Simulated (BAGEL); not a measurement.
# B2H4ClO− (SMILES [BH3-]B(O)Cl): HF/3-21G (density fitting with qzvpp-jkfit)

Aim: the energy change on altering one bond length of B2H4ClO− at HF/3-21G (density fitting with qzvpp-jkfit), from 2 runs. 

The calculation is run with BAGEL 1.2.2.

2 further runs of the same task are left out: 2 set aside as unsound or not needed.

## Step 1: Starting point

B2H4ClO− has 8 atoms, charge -1, and is taken as a singlet. SMILES: `[BH3-]B(O)Cl`. Geometry: relaxed at GFN2-xTB. This is one conformer, not always the lowest.

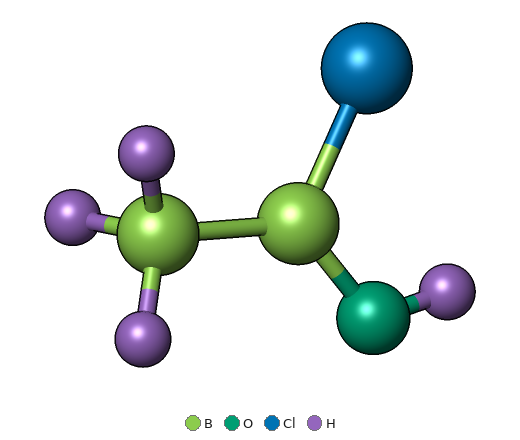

Viewed from a chosen angle; boron green, oxygen teal, chlorine blue, hydrogen purple.

## Step 2: The energy at HF/3-21G (density fitting with qzvpp-jkfit)

Contents of hf.json:

```json
{ "bagel": [

{
  "title": "molecule",
  "basis": "3-21g",
  "df_basis": "qzvpp-jkfit",
  "angstrom": true,
  "geometry": [
    { "atom": "B", "xyz": [   -0.447790,    1.016350,   -0.227060 ] },
    { "atom": "B", "xyz": [    0.233460,   -0.506760,    0.040260 ] },
    { "atom": "O", "xyz": [    1.006850,   -0.913170,    1.065530 ] },
    { "atom": "Cl", "xyz": [   -0.095510,   -1.942480,   -1.088400 ] },
    { "atom": "H", "xyz": [   -1.620560,    0.971210,    0.128850 ] },
    { "atom": "H", "xyz": [   -0.437240,    1.334120,   -1.405530 ] },
    { "atom": "H", "xyz": [    0.110170,    1.884620,    0.423290 ] },
    { "atom": "H", "xyz": [    1.250620,   -1.843890,    1.063070 ] }
  ]
},
{ "title": "hf", "charge": -1 },
{ "title": "print", "file": "orbitals.molden", "orbitals": true }

]}
```

Command:

```console
$ BAGEL_NUM_THREADS=1 BAGEL hf.json > hf.out
```

The program printed:

```text
* using 1 threads per process

  ===============================================================
  ===============================================================

  *** Geometry ***

  { "atom" : "B", "xyz" : [     -0.846200,      1.920623,     -0.429081 ] },
  { "atom" : "B", "xyz" : [      0.441175,     -0.957638,      0.076080 ] },
  { "atom" : "O", "xyz" : [      1.902671,     -1.725641,      2.013560 ] },
  { "atom" : "Cl", "xyz" : [     -0.180488,     -3.670755,     -2.056778 ] },
  { "atom" : "H", "xyz" : [     -3.062415,      1.835321,      0.243491 ] },
  { "atom" : "H", "xyz" : [     -0.826264,      2.521121,     -2.656067 ] },
  { "atom" : "H", "xyz" : [      0.208191,      3.561416,      0.799902 ] },
  { "atom" : "H", "xyz" : [      2.363329,     -3.484447,      2.008911 ] },

  Number of auxiliary basis functions:      427

  Since a DF basis is specified, we compute 2- and 3-index integrals:
    o Being stored without compression. Storage requirement is 0.008 GB

  Number of basis functions:       48
  Number of electrons      :       39

    * METHOD: MOLECULE                             0.11

  *** RHF ***

  === Nuclear Repulsion ===
   129.6752458119

      * DIIS with orbital gradients will be used.

  === RHF iteration (3-21g) ===
      0       -583.11274464          0.02480948           0.02
      1       -583.21116997          0.01271880           0.02
      2       -583.23409227          0.00190433           0.02
      3       -583.23509598          0.00043876           0.02
      4       -583.23517613          0.00008462           0.02
      5       -583.23518075          0.00001660           0.02
      6       -583.23518090          0.00000555           0.02
      7       -583.23518092          0.00000165           0.02
      8       -583.23518092          0.00000041           0.02
      9       -583.23518092          0.00000018           0.02
     10       -583.23518092          0.00000005           0.02
     11       -583.23518092          0.00000001           0.02
     12       -583.23518092          0.00000001           0.02
    * SCF iteration converged.

    * Permanent dipole moment:
           (   -1.127376,     2.728487,    -0.455912) a.u.

    * METHOD: HF                                   0.31

    * METHOD: PRINT                                0.00

  ===============================================================
```

Wall time 0.54 s (1 thread of Arm Neoverse V2, shared host).

## Step 3: The distorted shape at the same level

Contents of calc.json:

```json
{ "bagel" : [

{
  "title" : "molecule",
  "basis" : "3-21g",
  "df_basis" : "qzvpp-jkfit",
  "angstrom" : true,
  "geometry" : [
    { "atom" : "B", "xyz" : [   -0.615189,    0.755852,   -0.422178 ] },
    { "atom" : "B", "xyz" : [    0.066061,   -0.767258,   -0.154858 ] },
    { "atom" : "O", "xyz" : [    0.839451,   -1.173668,    0.870412 ] },
    { "atom" : "Cl", "xyz" : [   -0.262909,   -2.202978,   -1.283518 ] },
    { "atom" : "H", "xyz" : [   -1.787959,    0.710712,   -0.066268 ] },
    { "atom" : "H", "xyz" : [   -0.604639,    1.073622,   -1.600648 ] },
    { "atom" : "H", "xyz" : [    0.110170,    1.884620,    0.423290 ] },
    { "atom" : "H", "xyz" : [    1.083221,   -2.104388,    0.867952 ] }
  ]
},
{ "title" : "hf", "charge" : -1 },
{ "title" : "print", "file" : "orbitals.molden", "orbitals" : true }

]}
```

Command:

```console
$ BAGEL_NUM_THREADS=1 BAGEL calc.json > calc.out
```

The program printed:

```text
* using 1 threads per process

  ===============================================================
  ===============================================================

  *** Geometry ***

  { "atom" : "B", "xyz" : [     -1.162539,      1.428353,     -0.797801 ] },
  { "atom" : "B", "xyz" : [      0.124837,     -1.449907,     -0.292639 ] },
  { "atom" : "O", "xyz" : [      1.586332,     -2.217911,      1.644840 ] },
  { "atom" : "Cl", "xyz" : [     -0.496826,     -4.163025,     -2.425497 ] },
  { "atom" : "H", "xyz" : [     -3.378753,      1.343051,     -0.125228 ] },
  { "atom" : "H", "xyz" : [     -1.142602,      2.028852,     -3.024786 ] },
  { "atom" : "H", "xyz" : [      0.208191,      3.561416,      0.799902 ] },
  { "atom" : "H", "xyz" : [      2.046991,     -3.976717,      1.640192 ] },

  Number of auxiliary basis functions:      427

  Since a DF basis is specified, we compute 2- and 3-index integrals:
    o Being stored without compression. Storage requirement is 0.008 GB

  Number of basis functions:       48
  Number of electrons      :       39

    * METHOD: MOLECULE                             0.11

  *** RHF ***

  === Nuclear Repulsion ===
   128.7465837616

      * DIIS with orbital gradients will be used.

  === RHF iteration (3-21g) ===
      0       -583.08840709          0.02461980           0.02
      1       -583.18406030          0.01292727           0.02
      2       -583.20768149          0.00194239           0.02
      3       -583.20877430          0.00043357           0.02
      4       -583.20885280          0.00008368           0.02
      5       -583.20885741          0.00001701           0.02
      6       -583.20885758          0.00000549           0.02
      7       -583.20885760          0.00000166           0.02
      8       -583.20885760          0.00000038           0.02
      9       -583.20885760          0.00000017           0.02
     10       -583.20885760          0.00000005           0.02
     11       -583.20885760          0.00000001           0.02
     12       -583.20885760          0.00000000           0.02
    * SCF iteration converged.

    * Permanent dipole moment:
           (   -0.947416,     3.079127,    -0.226156) a.u.

    * METHOD: HF                                   0.34

    * METHOD: PRINT                                0.00

  ===============================================================
```

Wall time 0.59 s (1 thread of Arm Neoverse V2, shared host).

## Step 4: Summary of results

At HF/3-21G (density fitting with qzvpp-jkfit):

| quantity | value |
| --- | --- |
| first shape: total energy | -583.23518 Eh |
| first shape: HOMO energy | -5.01 eV |
| first shape: LUMO energy | 9.57 eV |
| first shape: HOMO–LUMO gap (to an unbound level, set by the basis) | 14.57 eV |
| distorted shape: total energy | -583.20886 Eh |
| distorted shape: HOMO energy | -4.26 eV |
| distorted shape: LUMO energy | 9.31 eV |
| distorted shape: HOMO–LUMO gap (to an unbound level, set by the basis) | 13.57 eV |
| energy change with the B1–H7 bond stretched from 1.220 to 1.586 Å | 0.716 eV |

**Reading.** With the B1–H7 bond stretched from 1.220 to 1.586 Å the energy rises by 0.72 eV (69.1 kJ/mol). The first shape isn't relaxed at this level, so the change isn't measured from a minimum.
